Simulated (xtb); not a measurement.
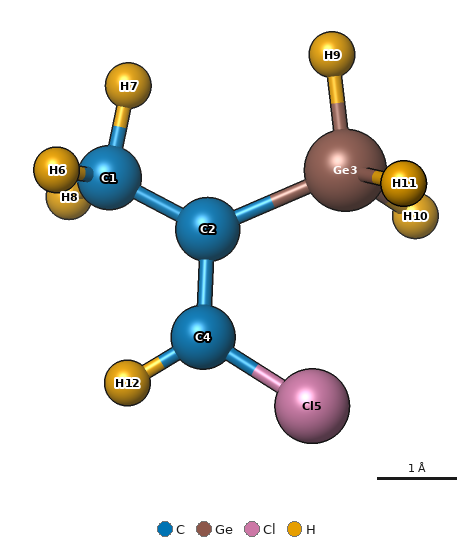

Figure 1. The input geometry (ball-and-stick view, seen at a tilt; atoms are numbered from 1 in the order of the input). Sticks mark near contacts.

## Geometry relaxation, with input and output: C3H7ClGe (part 1 of 3)

The run: geometry relaxation of C3H7ClGe. Method and program: GFN2-xTB (xtb 6.7.1).

### Input file (coord)
```
$coord
     -2.881794545532      0.578407372225      0.574552330931  c
     -0.287143884637      0.436942474536     -0.148948213143  c
      2.277724692534     -1.817633072971      1.026442539113  ge
      0.448110755933      2.035556289663     -2.105457259013  c
      3.391926112875      1.959759374804     -3.224326302881  cl
     -4.314660482268      0.041895228183     -0.526893438068  h
     -3.207148692409     -1.065994506901      2.102055751989  h
     -3.392625311541      2.278461685723      1.473495048416  h
      1.032659738063     -3.575777567539      2.830242816852  h
      4.482203600477     -0.479952641132      2.000898712538  h
      3.326692767052     -3.729639068606     -1.061270191590  h
     -0.866760681582      3.442079444222     -3.023013778825  h
$end
```

### File .CHRG
```
0
```

### File .UHF
```
0
```

### File xtb.inp
```
$opt
   engine=rf
$end
```

Run on 1 thread of Intel Xeon @ 2.70GHz, 189 GiB of memory available, shared host.

Command:
```bash
xtb coord --opt tight --input xtb.inp --gfn 2 > xtb.out 2> xtb.err
```

### What the program printed
```
* xtb version 6.7.1
   ID    Z sym.   atoms
    1    6 c      1, 2, 4
    2   32 ge     3
    3   17 cl     5
    4    1 h      6-12

           -------------------------------------------------
          |                Calculation Setup                |
           -------------------------------------------------

          program call               : xtb coord --opt tight --input xtb.inp --gfn 2
          coordinate file            : coord
          omp threads                :                     1

           -------------------------------------------------
          |                 G F N 2 - x T B                 |
           -------------------------------------------------

      * Hamiltonian:
        H0-scaling (s, p, d)           1.850000    2.230000    2.230000
        zeta-weighting                 0.500000
      * Dispersion:
        s8                             2.700000
        a1                             0.520000
        a2                             5.000000
        s9                             5.000000
      * Repulsion:
        kExp                           1.500000    1.000000
        rExp                           1.000000
      * Coulomb:
        alpha                          2.000000
        third order                    shell-resolved
        anisotropic                    true
        a3                             3.000000
        a5                             4.000000
        cn-shift                       1.200000
        cn-exp                         4.000000
        max-rad                        5.000000

          ...................................................
          :                      SETUP                      :
          :.................................................:
          :  # basis functions                  39          :
          :  # atomic orbitals                  37          :
          :  # shells                           19          :
          :  # electrons                        30          :
          :  max. iterations                   250          :
          :  Hamiltonian                  GFN2-xTB          :
          :  restarted?                      false          :
          :  GBSA solvation                  false          :
          :  PC potential                    false          :
          :  electronic temp.          300.0000000     K    :
          :  accuracy                    1.0000000          :
          :  -> integral cutoff          0.2500000E+02      :
          :  -> integral neglect         0.1000000E-07      :
          :  -> SCF convergence          0.1000000E-05 Eh   :
          :  -> wf. convergence          0.1000000E-03 e    :
          :  Broyden damping             0.4000000          :
          :  net charge                          0          :
          :  unpaired electrons                  0          :
          ...................................................

 iter      E             dE          RMSdq      gap      omega  full diag
   1    -16.4655316 -0.164655E+02  0.428E+00    3.61       0.0  T
   2    -16.5063568 -0.408252E-01  0.570E+00    3.64       1.0  T
   3    -16.5626544 -0.562976E-01  0.392E+00    3.67       1.0  T
   4    -16.5513869  0.112676E-01  0.183E+00    3.77       1.0  T
   5    -16.5709546 -0.195677E-01  0.461E-01    3.72       1.0  T
   6    -16.5728819 -0.192728E-02  0.118E-01    3.71       1.0  T
   7    -16.5728957 -0.138054E-04  0.709E-02    3.71       1.0  T
   8    -16.5729032 -0.749306E-05  0.438E-02    3.71       1.0  T
   9    -16.5729090 -0.579327E-05  0.266E-02    3.71       1.1  T
  10    -16.5729111 -0.212140E-05  0.936E-03    3.71       3.1  T
  11    -16.5729115 -0.371700E-06  0.299E-03    3.71       9.7  T
  12    -16.5729115 -0.226161E-07  0.125E-03    3.71      23.1  T
  13    -16.5729115 -0.558216E-08  0.840E-04    3.71      34.4  T
  14    -16.5729115 -0.299050E-08  0.426E-04    3.71      67.7  T

   *** convergence criteria satisfied after 14 iterations ***

         #    Occupation            Energy/Eh            Energy/eV
      -------------------------------------------------------------
         1        2.0000           -1.0622605             -28.9056
       ...           ...                  ...                  ...
         9        2.0000           -0.4703627             -12.7992
        10        2.0000           -0.4594638             -12.5026
        11        2.0000           -0.4431794             -12.0595
        12        2.0000           -0.4331462             -11.7865
        13        2.0000           -0.4248250             -11.5601
        14        2.0000           -0.4140914             -11.2680
        15        2.0000           -0.3859491             -10.5022 (HOMO)
        16                         -0.2496869              -6.7943 (LUMO)
        17                         -0.1395183              -3.7965
        18                         -0.1086234              -2.9558
        19                         -0.1049298              -2.8553
        20                         -0.0521461              -1.4190
       ...                                ...                  ...
        37                          1.2565056              34.1913
      -------------------------------------------------------------
                  HL-Gap            0.1362623 Eh            3.7079 eV
             Fermi-level           -0.3178180 Eh           -8.6483 eV

 SCC (total)                   0 d,  0 h,  0 min,  0.010 sec
 SCC setup                      ...        0 min,  0.000 sec (  0.920%)
 Dispersion                     ...        0 min,  0.000 sec (  0.543%)
 classical contributions        ...        0 min,  0.000 sec (  0.165%)
 integral evaluation            ...        0 min,  0.001 sec ( 13.699%)
 iterations                     ...        0 min,  0.005 sec ( 50.586%)
 molecular gradient             ...        0 min,  0.003 sec ( 32.517%)
 printout                       ...        0 min,  0.000 sec (  1.470%)

         :::::::::::::::::::::::::::::::::::::::::::::::::::::
         ::                     SUMMARY                     ::
         :::::::::::::::::::::::::::::::::::::::::::::::::::::
         :: total energy             -16.398686139752 Eh    ::
         :: gradient norm              0.190169269716 Eh/a0 ::
         :: HOMO-LUMO gap              3.707884754499 eV    ::
         ::.................................................::
         :: SCC energy               -16.572894571444 Eh    ::
         :: -> isotropic ES            0.001016404973 Eh    ::
         :: -> anisotropic ES          0.002353487568 Eh    ::
         :: -> anisotropic XC          0.006419192429 Eh    ::
         :: -> dispersion             -0.008398989796 Eh    ::
         :: repulsion energy           0.174208431692 Eh    ::
         :: add. restraining           0.000000000000 Eh    ::
         :: total charge               0.000000000000 e     ::
         :::::::::::::::::::::::::::::::::::::::::::::::::::::

      -----------------------------------------------------------
     |                   =====================                   |
     |                        A N C O P T                        |
     |                   =====================                   |
     |               Approximate Normal Coordinate               |
     |                Rational Function Optimizer                |
      -----------------------------------------------------------
      -----------------------------------------------------------
     |                   =====================                   |
     |                        A N C O P T                        |
     |                   =====================                   |
     |               Approximate Normal Coordinate               |
     |                Rational Function Optimizer                |
      -----------------------------------------------------------

          ...................................................
          :                      SETUP                      :
          :.................................................:
          :   optimization level             tight          :
          :   max. optcycles                   200          :
          :   ANC micro-cycles                  20          :
          :   degrees of freedom                30          :
          :.................................................:
          :   RF solver                   davidson          :
          :   write xtbopt.log                true          :
          :   linear?                        false          :
          :   energy convergence         0.1000000E-05 Eh   :
          :   grad. convergence          0.8000000E-03 Eh/α :
          :   maxmium RF displ.          1.0000000          :
          :   Hlow (freq-cutoff)         0.1000000E-01      :
          :   Hmax (freq-cutoff)         5.0000000          :
          :   S6 in model hess.         20.0000000          :
          ...................................................

generating ANC from exact Hessian ...
Using Lindh-Hessian (1995)
 Shifting diagonal of input Hessian by    8.7178553806971145E-003
 Lowest  eigenvalues of input Hessian
    0.000000    0.000000    0.000000    0.000000    0.000000    0.000000
    0.010000    0.012932    0.013719    0.016085    0.017085    0.019559
    0.019762    0.022374    0.030750    0.032567    0.033535    0.065423
 Highest eigenvalues
    0.738855    0.900025    1.332943    1.385839    1.556854    1.789953

........................................................................
.............................. CYCLE    1 ..............................
........................................................................

 iter      E             dE          RMSdq      gap      omega  full diag
   1    -16.5729115 -0.165729E+02  0.494E-05    3.71       0.0  T
   2    -16.5729115 -0.150990E-11  0.347E-05    3.71     831.9  T
   3    -16.5729115  0.292388E-11  0.286E-05    3.71    1010.2  T
     SCC iter.                  ...        0 min,  0.002 sec
     gradient                   ...        0 min,  0.003 sec
 * total energy  :   -16.3986861 Eh     change       -0.5968417E-09 Eh
   gradient norm :     0.1901668 Eh/α   predicted     0.0000000E+00 (-100.00%)
   displ. norm   :     0.2931969 α      lambda       -0.4075414E-01
   maximum displ.:     0.1374833 α      in ANC's #26, #14, #21, ...

........................................................................
.............................. CYCLE    2 ..............................
........................................................................

 iter      E             dE          RMSdq      gap      omega  full diag
   1    -16.5923572 -0.165924E+02  0.953E-01    4.13       0.0  T
   2    -16.5924346 -0.774044E-04  0.585E-01    4.12       1.0  T
   3    -16.5919282  0.506416E-03  0.244E-01    4.12       1.0  T
   4    -16.5924668 -0.538608E-03  0.900E-02    4.11       1.0  T
   5    -16.5924948 -0.280087E-04  0.187E-02    4.12       1.5  T
   6    -16.5924951 -0.327074E-06  0.133E-02    4.12       2.2  T
   7    -16.5924959 -0.820581E-06  0.787E-03    4.12       3.7  T
   8    -16.5924961 -0.162879E-06  0.446E-03    4.12       6.5  T
   9    -16.5924962 -0.785203E-07  0.123E-03    4.12      23.4  T
  10    -16.5924962 -0.634590E-08  0.514E-04    4.12      56.1  T
  11    -16.5924962 -0.559833E-09  0.267E-04    4.12     108.2  T
     SCC iter.                  ...        0 min,  0.004 sec
     gradient                   ...        0 min,  0.003 sec
 * total energy  :   -16.4265384 Eh     change       -0.2785224E-01 Eh
   gradient norm :     0.0761932 Eh/α   predicted    -0.2212878E-01 ( -20.55%)
   displ. norm   :     0.2029574 α      lambda       -0.1083121E-01
   maximum displ.:     0.0884092 α      in ANC's #26, #25, #8, ...

........................................................................
.............................. CYCLE    3 ..............................
........................................................................
```

Timing: the xtb run behind this (12 atoms in its input) needed 0.14 s of wall time on one thread of Intel Xeon at 2.7 GHz. The machine was shared, so the time is rough.
